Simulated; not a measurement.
## Run report: Ge₃Si, Wannier-function calculation (part 1 of 2)

The run: Wannier-function calculation of Ge₃Si (P-4m2, 4 atoms in the cell). Method and program: maximally localised Wannier functions of HSE06 bands, plane waves, PAW, no spin polarisation (unnamed code).

The structure was built on a prototype by a generator. The geometry comes from this level: r2SCAN. It belongs to a series of runs on one base structure; here: cation s and anion p, disentangled. Figures and captions count atoms from 1; the log counts them from 0 in places.

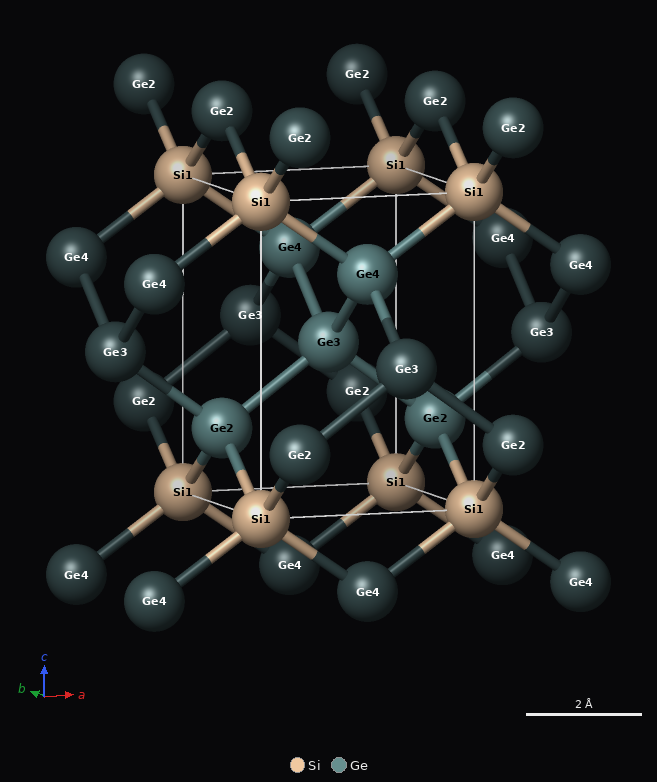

*The input geometry (ball-and-stick view of the cell of the calculation, seen slightly off an axis; neighbours outside the cell are drawn fainter; atoms are numbered from 1 in the order of the input).*

Near neighbours in the crystal (not all of them lie inside the picture): Si has 4 Ge at 2.41 Å; Ge has 2 Ge at 2.45 Å and 2 Si at 2.41 Å; Ge has 4 Ge at 2.45 Å.

**Results in brief**

```json
{"quantity": "outcome", "value": "converged"}
{"quantity": "space group (tolerance 0.01 Å)", "value": "P-4m2 (115)"}
{"quantity": "electrons treated", "value": "46"}
{"quantity": "free energy", "value": "−13523.6664 eV"}
{"quantity": "total spread of the Wannier functions", "value": "37.820 Å²"}
{"quantity": "Fermi energy", "value": "7.682 eV"}
{"quantity": "gap on the k-point mesh", "value": "0.95 eV"}
{"quantity": "hardware", "value": "4 threads of Arm Neoverse V1, 24 GiB of memory available, shared host"}
{"quantity": "wall time", "value": "3.8 min (CPU time 14 min)"}
{"quantity": "peak memory", "value": "1.6 GiB"}
```

**Input**
```yaml
crystal:
  lattice:
    - [3.9699077041, 0.0, 0.0]
    - [0.0, 3.9699077041, 0.0]
    - [0.0, 0.0, 5.5939547075]
  atoms:
    - { symbol: Si, position: [0.0, 0.0, 0.0] }
    - { symbol: Ge, position: [0.0, 0.5, 0.2442925744] }
    - { symbol: Ge, position: [0.5, 0.5, 0.5] }
    - { symbol: Ge, position: [0.5, 0.0, 0.7557074256] }
kpoints:
  mp_grid: { grid: [4, 4, 4] }
  band_path:
    path:
      - [0.0, 0.0, 0.0]
      - [0.0, 0.5, 0.0]
      - [0.5, 0.5, 0.0]
      - [0.0, 0.0, 0.5]
      - [0.0, 0.5, 0.5]
      - [0.5, 0.5, 0.5]
      - [0.0, 0.0, 0.05]
    npoints: 1
hamiltonian:
  xc: hse06
scf:
  occupations: { method: fixed }
  n_extra_bands: 10
output:
  forces: false
  stress: false
  eigenvalues: true
  wannier:
    kmesh: [4, 4, 4]
    projections: [{ species: Si, l: s, shell: 3 }, { species: Ge, l: p, shell: 4 }]
    minimise: true
    write_hr: true
    conv_tol: 1.0e-08
    max_iter: 3000
    disentanglement: { window: [-2.32, 20.63], frozen_window: [0.68, 9.43] }
  write_density: true
  write_potential: true
  elf: true
  volumetric_format: npy
```

**File wannier.win**
```
! dft wannier90 interface
! projections by site (counted from 0) and shell: 0 3S, 1 4P, 2 4P, 3 4P
! states of the run's bands (counted from 1): 1-39
num_bands = 39
num_wann  = 10
num_iter  = 2000
conv_tol = 1e-8
conv_window = 5
dis_win_min = -2.32
dis_win_max = 20.63
dis_froz_min = 0.68
dis_froz_max = 9.43
dis_num_iter = 10000
guiding_centres = true
write_hr = true

begin unit_cell_cart
Ang
             3.9699077041                      0.0                      0.0
                      0.0             3.9699077041                      0.0
                      0.0                      0.0             5.5939547075
end unit_cell_cart

begin atoms_frac
Si                       0.0                      0.0                      0.0
Ge                       0.0                      0.5             0.2442925744
Ge                       0.5                      0.5                      0.5
Ge                       0.5                      0.0             0.7557074256
end atoms_frac

mp_grid = 4 4 4
```

Launch command:
```bash
dft run input.yaml --threads 4 --pin off --max-ram 3686MiB --backend cpu --events-out ev --progress --plain --runs-dir out
```

**The program's output**
```
scf.n_extra_bands = 10 over 23 filled bands (N_el = 46.0): the run solves 33 bands
Engine: dft, aarch64-unknown-linux-gnu
Pseudopotentials: kind: paw
Pseudopotential: Si, paw, valence charge 4, recommended cutoff 420 eV (normal), Si.paw
Pseudopotential: Ge, paw, valence charge 14, recommended cutoff 420 eV (normal), Ge.paw
Functional definition: HSE06
  parameter a = 0.25
  parameter omega = 0.11/bohr
  exchange = pbe_x - a*pbe_x_sr(omega) + a*exact_x_sr(omega)
  correlation = pbe_c
davidson cushion auto → on  (no smearing: the cushion is to keep the highest requested band from converging to the state above it; pin scf.eigensolver.cushion to override)
Crystal: 4 atoms, lattice volume = 88.162 Å³
Basis set: ecut = 420 eV, 1715 PW (Γ)
Bands: 33, of which v1, the nominal top of the filled ones, is band 23 counted from 1 (22 counted from 0)
Symmetry: 8 space group operations
Space group: P-4m2 (ITA 115), of the structure as read, at distance tolerance 4.5e-5 Å
k-points: 18 of 64 (time reversal used)
Non-local potential: Si, projectors of the file, l = 0: 2, l = 1: 2, l = 2: 2
Non-local potential: Ge, projectors of the file, l = 0: 2, l = 1: 2, l = 2: 3, l = 3: 1
PAW form: soft (Blöchl's): semilocal exchange-correlation on the pseudo side does not see the compensation charge
PAW frozen core: Si, regenerated for the run's functional, and the local potential with it (the file was generated under x = pbe(κ = 0.804, μ = 0.2195149727645171), c = pbe(β = 0.06672455060314922))
PAW frozen core: Ge, regenerated for the run's functional, and the local potential with it (the file was generated under x = pbe(κ = 0.804, μ = 0.2195149727645171), c = pbe(β = 0.06672455060314922))
PAW one-centre angular grid: Si, 110 points (default); XC on 64 Gauss nodes
PAW one-centre angular grid: Ge, 590 points (default); XC on 64 Gauss nodes
Initial density: superposition of atomic densities (neutral atoms: chi_scale 0, normalization atom), corrected by the library's trained network
Initial wavefunctions: pseudopotential atomic-orbital guess
Functional: x = pbe(κ = 0.804, μ = 0.2195149727645171), c = pbe(β = 0.06672455060314922), warm-up for x = pbe(κ = 0.804, μ = 0.2195149727645171) + 0.25 (exact − pbe) at short range (hse, ω = 0.20786987370883472 Å⁻¹), c = pbe(β = 0.06672455060314922); HSE06 as pw.x's `hse` composes it (authors' and Libxc's form: `xc: wpbeh`)
SCF iter   1: F=—  HF=-13520.501130 eV  |F-HF|=—  |Δ(HF+E_count)|=         —  Δρ=1.29e-3  dr2=1.13e-3  ethr=1.77e-3  ⟨swp⟩=9.3  Hψ=2594  notcnv=0
preconditioner: auto → none  [insulator: Δε(μ)=0.287 eV  Ē_g=22.994 eV  n_scr=20 (ndim 8)  ℏωp=26.8 eV  f_vac=0.032]
SCF iter   2: F=—  HF=-13520.501491 eV  |F-HF|=—  |Δ(HF+E_count)|=   3.62e-4  Δρ=6.24e-4  dr2=2.56e-4  ethr=2.46e-6  ⟨swp⟩=5.6  Hψ=2063  notcnv=0  defer=9
SCF iter   3: F=—  HF=-13520.501562 eV  |F-HF|=—  |Δ(HF+E_count)|=   7.10e-5  Δρ=1.61e-4  dr2=1.03e-4  ethr=5.57e-7  ⟨swp⟩=3.6  Hψ=1566  notcnv=0  defer=1
iter 4 solved again at ethr=1.70e-9 eV; its pass at ethr=2.23e-7 eV (dr2=7.82e-7 eV) is discarded
SCF iter   4: F=-13520.501535 eV  HF=-13520.501535 eV  |F-HF|=6.29e-8  |Δ(HF+E_count)|=   2.74e-5  Δρ=3.10e-5  dr2=8.15e-7  ethr=1.70e-9  ⟨swp⟩=3.7  Hψ=3315  notcnv=0
SCF 1 stopped early in 4 iterations: F = -13520.501535 eV  dr2 = 8.15e-7
  greatest PAW one-centre occupation: 0.998 electrons in one spin orbital (limit 2), on the Ge atom at site 2 (counted from 0), in its partial waves of l = 2
Initial density: handed on by an earlier stage of this run
Initial wavefunctions: those handed on with the density
Functional: x = pbe(κ = 0.804, μ = 0.2195149727645171) + 0.25 (exact − pbe) at short range (hse, ω = 0.20786987370883472 Å⁻¹), c = pbe(β = 0.06672455060314922); HSE06 as pw.x's `hse` composes it (authors' and Libxc's form: `xc: wpbeh`)
Exchange kernel: α = 0.2500, screened, ω = 0.2079 Å⁻¹, Wigner–Seitz truncation, v(0) = 1038.2003 eV·Å³, q-mesh 4×4×4, nearest image of the exchange supercell L = 15.88 Å, pair-density grid 18×18×24, without the augmentation charges, whose exchange is taken in its separable form by FFT convolution over the k-point mesh (sized by the pseudopotential files, 27×27×40 at the most), smooth part of the exact exchange by density-matrix convolution
Frozen-core exchange: fock
SCF iter   1: F=—  HF=-13523.682103 eV  |F-HF|=—  |Δ(HF+E_count)|=         —  Δρ=1.09e-2  dr2=3.70e-2  ethr=1.77e-8  ⟨swp⟩=9.1  Hψ=3690  notcnv=0
preconditioner: auto → none  [insulator: Δε(μ)=0.869 eV  Ē_g=11.935 eV  n_scr=20 (ndim 8)  ℏωp=15.8 eV  f_vac=0.031]
SCF iter   2: F=—  HF=-13523.652906 eV  |F-HF|=—  |Δ(HF+E_count)|=   2.92e-2  Δρ=3.02e-3  dr2=6.95e-3  ethr=1.77e-8  ⟨swp⟩=5.9  Hψ=3049  notcnv=0
SCF iter   3: F=—  HF=-13523.652209 eV  |F-HF|=—  |Δ(HF+E_count)|=   6.96e-4  Δρ=1.60e-3  dr2=1.92e-3  ethr=1.77e-8  ⟨swp⟩=5.2  Hψ=2635  notcnv=0
SCF iter   4: F=—  HF=-13523.666104 eV  |F-HF|=—  |Δ(HF+E_count)|=   1.39e-2  Δρ=1.62e-3  dr2=1.24e-3  ethr=1.77e-8  ⟨swp⟩=5.5  Hψ=2767  notcnv=0  defer=1
SCF iter   5: F=—  HF=-13523.665660 eV  |F-HF|=—  |Δ(HF+E_count)|=   4.44e-4  Δρ=5.20e-4  dr2=8.94e-5  ethr=1.77e-8  ⟨swp⟩=4.9  Hψ=2481  notcnv=0  defer=1
SCF iter   6: F=—  HF=-13523.665632 eV  |F-HF|=—  |Δ(HF+E_count)|=   2.83e-5  Δρ=1.23e-4  dr2=2.48e-5  ethr=1.77e-8  ⟨swp⟩=3.0  Hψ=1904  notcnv=0
SCF iter   7: F=-13523.665792 eV  HF=-13523.665800 eV  |F-HF|=7.41e-6  |Δ(HF+E_count)|=   1.68e-4  Δρ=1.18e-4  dr2=9.87e-6  ethr=1.08e-8  ⟨swp⟩=4.3  Hψ=2190  notcnv=0
SCF 2 stopped early in 7 iterations: F = -13523.665792 eV  dr2 = 9.87e-6
hybrid outer 1: dexx = +1.556e-2 eV, tail = 9.05e-5 eV
Exchange kernel: α = 0.2500, screened, ω = 0.2079 Å⁻¹, Wigner–Seitz truncation, v(0) = 1038.2003 eV·Å³, q-mesh 4×4×4, nearest image of the exchange supercell L = 15.88 Å, pair-density grid 18×18×24, without the augmentation charges, whose exchange is taken in its separable form by FFT convolution over the k-point mesh (sized by the pseudopotential files, 27×27×40 at the most), smooth part of the exact exchange by density-matrix convolution
Frozen-core exchange: fock
SCF iter   1: F=—  HF=-13523.666416 eV  |F-HF|=—  |Δ(HF+E_count)|=         —  Δρ=8.42e-5  dr2=2.34e-6  ethr=9.84e-7  ⟨swp⟩=2.9  Hψ=1361  notcnv=0
preconditioner: auto → none  [insulator: Δε(μ)=0.948 eV  Ē_g=11.944 eV  n_scr=20 (ndim 8)  ℏωp=15.8 eV  f_vac=0.031]
iter 2 solved again at ethr=6.73e-11 eV; its pass at ethr=4.79e-9 eV (dr2=3.10e-8 eV) is discarded
SCF iter   2: F=—  HF=-13523.666416 eV  |F-HF|=—  |Δ(HF+E_count)|=   3.70e-8  Δρ=9.15e-6  dr2=1.84e-7  ethr=6.73e-11  ⟨swp⟩=2.5  Hψ=3397  notcnv=0
SCF iter   3: F=-13523.666417 eV  HF=-13523.666417 eV  |F-HF|=6.04e-8  |Δ(HF+E_count)|=   1.03e-6  Δρ=6.69e-6  dr2=5.99e-8  ethr=6.69e-11  ⟨swp⟩=4.7  Hψ=2151  notcnv=0  defer=2
SCF 3 converged in 3 iterations: F = -13523.666417 eV  dr2 = 5.99e-8
```

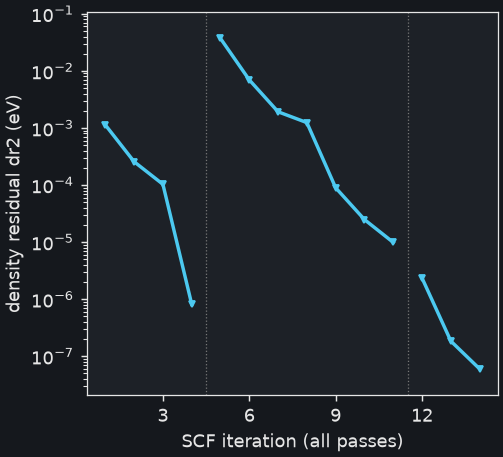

*Convergence of the self-consistent field: density residual dr2 against the SCF iteration. The run starts with a semilocal functional; after that each stretch between dotted lines is one SCF of the hybrid functional between two exact rebuilds of the exchange operator by the outer loop. Early passes are stopped at a loose threshold.*

The passes take 4, 7 and 3 iterations.

```
hybrid outer 2: dexx = +1.228e-6 eV, tail = 1.84e-7 eV, Δε = 3.63e-3 eV (about 2.48e-4 eV left of the loop's levels)
NSCF: frozen V_eff on 7 k-points
NSCF: frozen V_eff on 21 k-points
the Wannier pass solved 21 of the 64 points of its mesh, and has the states at the others by symmetry: states obtained by the crystal's operations at points that were solved too leave a residual of 9.44e-14 eV (read by the count's bands and the next), within 8.33e-6 eV
NSCF: frozen V_eff on 21 k-points
the Wannier pass solved 21 of the 64 points of its mesh, and has the states at the others by symmetry: states obtained by the crystal's operations at points that were solved too leave a residual of 1.05e-13 eV (read by the count's bands and the next), within 8.33e-6 eV
hybrid SCF converged: 2 outer / 10 inner (+4 warm-up), last move |dexx| = 1.23e-6 eV, tail = 1.84e-7 eV
Stability not checked: this state was not tested for a lower state beside it, because the functional holds exact exchange (a hybrid, or Hartree-Fock), whose exchange loop this test does not read (fock_operator; see scf.lower_state_search)
Free energy (F): -13523.666417 eV
Frozen-core exchange: fock
Harris-Foulkes:  -13523.666417 eV  (|F-HF|=6.04e-8)
Internal energy: -13523.666417 eV  (E = F + TS)
E sigma→0 (E₀):  -13523.666417 eV
Fermi energy:    7.682114 eV
--- Per-component energies (eV) ---
  E_band       = -570.979222
  E_kinetic    = 372.362029
  E_local      = -7836.827019  (includes V_loc(G=0)·N_el)
  E_nonlocal   = 1284.925830
  E_hartree    = 3460.326125
  E_xc         = -227.438970
  E_vxc        = -193.883236  (∫ρ·V_xc dr)
  E_exx        = -169.146591  (= α·E_x^exact, valence–valence)
  E_paw        = -6462.821224  (= ΣΔE_a)
  E_vpaw       = -779.905626  (= ΣTr[D̂ρ^β])
  E_aug_tail   = 0.000968  (compensation charges beyond the density's cutoff)
  E_ewald      = -3943.892328
  E_core_change = -1.155237  (= ΣΔE_core)
  E_smearing   = -0.000000  (= −TS)
  E_closure    = 0.000000  (closes the sum)
  Σ components = -13523.666417   (vs F -13523.666417, Δ=0.00e0)
--- Band table (eV; the first three rows and the last of 18) ---
  k-point 0: bands = ["-20.1128", "-20.1128", "-20.0596", "-20.0478", "-20.0097", "-19.9305", "-19.9305", "-19.9291", "-19.9239", "-19.8990", "-19.8435", "-19.8430", "-19.8417", "-19.8065", "-19.8065", "-6.1631", "-1.9372", "-1.5404", "4.3372", "4.3372", "7.6736", "7.6736", "7.6821", "8.9096", "8.9836", "9.4179", "10.9042", "10.9042", "10.9709", "15.2657", "17.3359", "17.6012", "18.4842"]
  k-point 1: bands = ["-20.1130", "-20.1130", "-20.0598", "-20.0477", "-20.0093", "-19.9296", "-19.9296", "-19.9296", "-19.9231", "-19.9002", "-19.8435", "-19.8428", "-19.8413", "-19.8074", "-19.8074", "-5.8773", "-3.6204", "0.5207", "4.6268", "4.6268", "5.6653", "6.7711", "6.7711", "8.7563", "9.8141", "10.3476", "11.2065", "12.1497", "12.1497", "15.6802", "16.5287", "16.8197", "16.8197"]
  k-point 2: bands = ["-20.1131", "-20.1131", "-20.0600", "-20.0477", "-20.0088", "-19.9295", "-19.9287", "-19.9287", "-19.9229", "-19.9014", "-19.8432", "-19.8421", "-19.8415", "-19.8082", "-19.8082", "-5.1299", "-4.9037", "2.7545", "3.3201", "5.3293", "5.3293", "5.6537", "5.6537", "9.0836", "9.4535", "11.2731", "11.4311", "14.2242", "14.2242", "14.5953", "14.5953", "15.5691", "16.2254"]
```
